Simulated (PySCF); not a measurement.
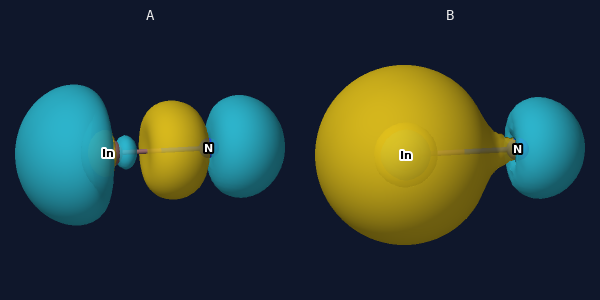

*InN (triplet). Two frontier β-spin orbitals, each drawn at the value that holds 80 % of its norm (yellow and cyan are the two phases), in no order; of a degenerate pair one member is drawn.*

Core potentials replace the inner electrons of In.

These are results of PySCF, PBE0/def2-SVPD, non-relativistic Hamiltonian with scalar-relativistic core potentials where named, at a bond length of 2.238 Å, not measurements.

Label each orbital by symmetry, say whether it is occupied, and order them by energy.

Orbital B: σ, occupied in this spin, −9.23 eV; mainly on In (80 %).
Orbital A: σ, occupied in this spin, −5.45 eV; shared between the atoms (In 40 %, N 60 %).
